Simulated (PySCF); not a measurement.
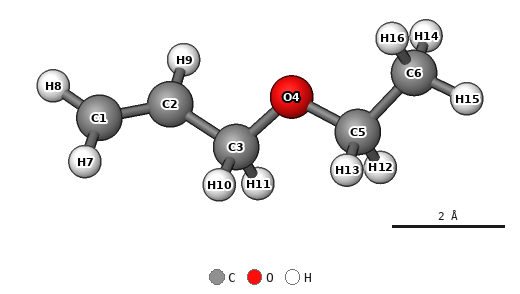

*The structure (ball-and-stick view, seen at a tilt; atoms are numbered from 1 in the order of the input).*

Bond lengths as drawn: C–C 1.33 to 1.51 Å, C–H 1.09 to 1.11 Å and C–O 1.40 Å.

## C$_{5}$H$_{10}$O: NMR shielding calculation

C$_{5}$H$_{10}$O, SMILES C=CCOCC, computed with GIAO WP04/pcSseg-1 NMR shielding, non-relativistic, IEF-PCM chloroform (PySCF 2.14.0).

The geometry comes from this level: PBE0-D3(BJ)/def2-SVP. It belongs to a series of runs on one base structure; here: solvent chloroform. Figures and captions count atoms from 1; the log counts them from 0 in places.

**Input file**
```
{"job": {"kind": "nmr", "xc": "WP04", "basis": "pcSseg-1", "solvent": "chloroform", "pop": false}, "charge": 0, "multiplicity": 1}
C     -3.138791     0.059387     0.413185
C     -1.944922     0.546555     0.078880
C     -0.860282    -0.235275    -0.584959
O      0.349759    -0.006229     0.076309
C      1.446089    -0.628433    -0.529995
C      2.694885    -0.292251     0.248385
H     -3.395308    -0.991542     0.243215
H     -3.907361     0.691166     0.865716
H     -1.703911     1.599164     0.269113
H     -1.114564    -1.315591    -0.600083
H     -0.777568     0.083771    -1.648564
H      1.542854    -0.293122    -1.584797
H      1.296008    -1.728329    -0.564073
H      2.856864     0.795594     0.264762
H      3.576038    -0.771051    -0.203551
H      2.603651    -0.638958     1.288294
```

The first line tells a small driver script what to run in PySCF; the rest is the geometry in Å.

**The program's output**
```
coarse grid: 12720 points
cycle   1  E = -278.0922184482  dE =  4.480e-01  |g| = 9.130e-01  |ddm| = 3.413e+00
cycle   2  E = -277.8855045844  dE =  2.067e-01  |g| = 1.370e+00  |ddm| = 1.854e+00
cycle   3  E = -278.2537153303  dE = -3.682e-01  |g| = 1.813e-01  |ddm| = 1.339e+00
cycle   4  E = -278.2597326423  dE = -6.017e-03  |g| = 4.990e-02  |ddm| = 1.378e-01
cycle   5  E = -278.2603010664  dE = -5.684e-04  |g| = 1.329e-02  |ddm| = 3.924e-02
cycle   6  E = -278.2603314896  dE = -3.042e-05  |g| = 7.427e-03  |ddm| = 1.346e-02
cycle   7  E = -278.2603454669  dE = -1.398e-05  |g| = 1.124e-03  |ddm| = 5.498e-03
cycle   8  E = -278.2603457571  dE = -2.903e-07  |g| = 2.709e-04  |ddm| = 9.288e-04
final grid: 120968 points
cycle   9  E = -278.3316698418  dE = -5.074e-05  |g| = 9.920e-03  |ddm| = 2.624e-02
cycle  10  E = -278.3316519393  dE =  1.790e-05  |g| = 1.404e-02  |ddm| = 1.422e-02
cycle  11  E = -278.3316908280  dE = -3.889e-05  |g| = 1.744e-03  |ddm| = 8.363e-03
cycle  12  E = -278.3316914380  dE = -6.100e-07  |g| = 1.143e-04  |ddm| = 1.380e-03
cycle  13  E = -278.3316914394  dE = -1.366e-09  |g| = 8.287e-05  |ddm| = 1.354e-04
cycle  14  E = -278.3316914409  dE = -1.515e-09  |g| = 3.016e-05  |ddm| = 6.986e-05
cycle  15  E = -278.3316914411  dE = -2.146e-10  |g| = 8.996e-06  |ddm| = 2.504e-05
```

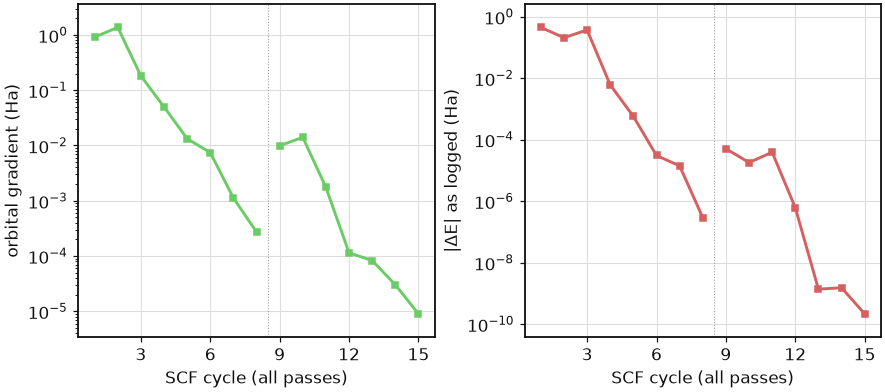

*Convergence of the self-consistent field: orbital gradient and size of the energy change against the SCF cycle. The dotted line marks the change from a coarse to the final integration grid.*

The first 8 cycles use a coarse grid, the final grid takes over at cycle 9, and the field converges after 15 cycles in all.

```
converged SCF energy = -278.3316914411

GIAO shielding tensors (ppm)
atom      isotropic    diamagn.    paramagn.     s11        s22        s33       span
  0 C       51.096     254.265    -203.169    -62.168     66.576    148.878    211.046
  1 C       28.148     256.278    -228.129    -92.443     37.711    139.176    231.619
  2 C       96.440     246.866    -150.426     70.379     81.131    137.810     67.430
  3 O      272.338     405.515    -133.176    225.521    283.223    308.271     82.750
  4 C      102.898     246.001    -143.103     72.469     84.416    151.809     79.340
  5 C      153.986     247.322     -93.336    139.973    151.525    170.460     30.487
  6 H       26.330      30.805      -4.475     23.347     25.658     29.985      6.638
  7 H       26.424      27.757      -1.333     23.850     25.620     29.803      5.954
  8 H       25.647      32.326      -6.679     23.219     24.882     28.840      5.622
  9 H       27.879      32.874      -4.995     24.723     26.790     32.125      7.402
 10 H       27.640      31.351      -3.711     24.481     27.121     31.317      6.836
 11 H       28.337      31.178      -2.841     24.816     27.836     32.359      7.543
 12 H       28.291      31.262      -2.971     24.364     27.987     32.521      8.157
 13 H       30.265      30.261       0.004     26.814     28.720     35.260      8.446
 14 H       30.527      26.267       4.260     27.057     27.866     36.659      9.602
 15 H       30.254      30.290      -0.035     26.888     28.701     35.173      8.285
```

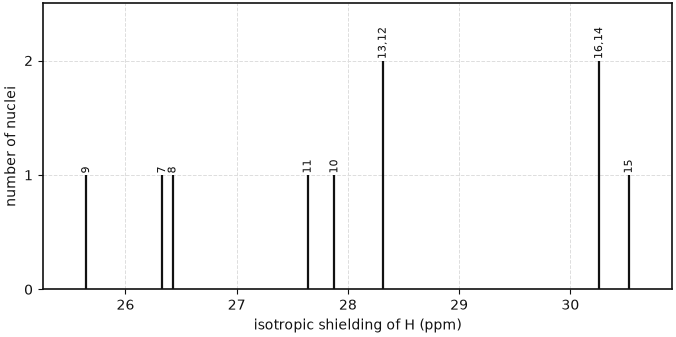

*Isotropic shieldings of the hydrogen nuclei in this fixed geometry, labelled by atom number; shielding grows to the right, so chemical shift grows to the left.*

The least shielded is H9 (25.6 ppm), the most shielded H15 (30.5 ppm).

**Summary**

```tsv
quantity	value
outcome	converged
total energy	−278.331691 hartree
HOMO	−8.42 eV
LUMO	−1.91 eV
dipole moment	1.62 D
isotropic shielding, C	28.1 to 154.0 ppm
isotropic shielding, O	272.3 ppm
isotropic shielding, H	25.6 to 30.5 ppm
hardware	1 CPU thread, shared host
wall time	39 s
peak memory	0.9 GiB
```
